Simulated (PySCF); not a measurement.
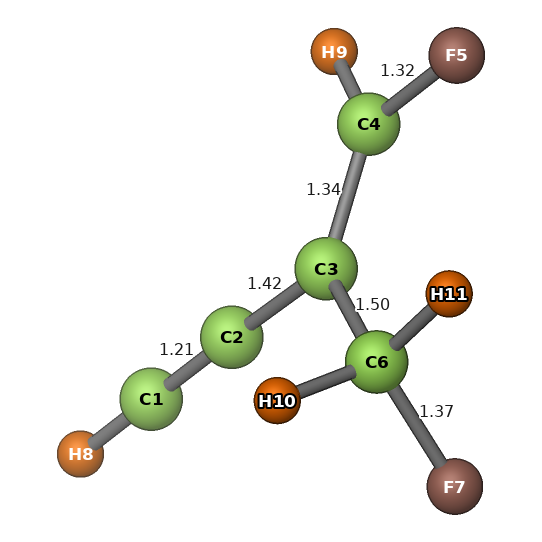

The numbers beside the sticks are distances in Å. Sticks don't show bond order. Computed geometry: PBE0-D3(BJ)/def2-SVP optimisation. No frequency run is at hand to confirm it as a minimum.

> Assign a bond order to each marked bond.

C1–C2 triple; C2–C3 single; C3–C4 double; C3–C6 single; C4–F5 single; C6–F7 single.

> Give the structure as SMILES.

C#C/C(=C/F)CF

Cost: the PBE0-D3(BJ)/def2-SVP geometry optimisation behind this (11 atoms in its input) took 47 s (wall time) on one thread of Arm Neoverse V1, with a peak memory of 0.5 GiB. The host was shared, so the time is rough.
